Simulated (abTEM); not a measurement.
# TiB along [110]: contrast against defocus

TiB (space group F4̄3m, No. 216), with a = 4.957 Å. Simulated picture (abTEM, multislice) for a parallel beam of 100 keV electrons through 21 Å of crystal, with a spherical aberration of −15 µm and a 35 mrad aperture. Underfocus counts as positive. On the right, the intensity at the marked columns in five pictures at separate settings of the focus.

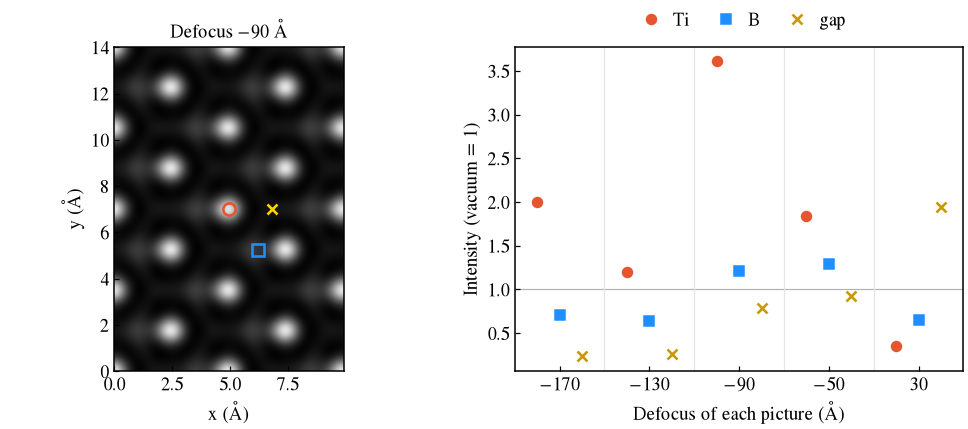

The Ti column is dark at a defocus of 30 Å (0.35 of the vacuum level) and bright at −90 Å (3.61). Whether atoms look dark or bright is a matter of focus, which is why such pictures are read beside a simulation. In the picture shown, the darkest of these places is the gap between the columns (0.78) and the brightest the Ti column (3.61). The structure is taken as given: this run doesn't tell whether it is the form that the compound takes at room conditions.

The run (abTEM, HRTEM image, TiB) took 4.8 s on 1 thread of Arm Neoverse V2, shared host.
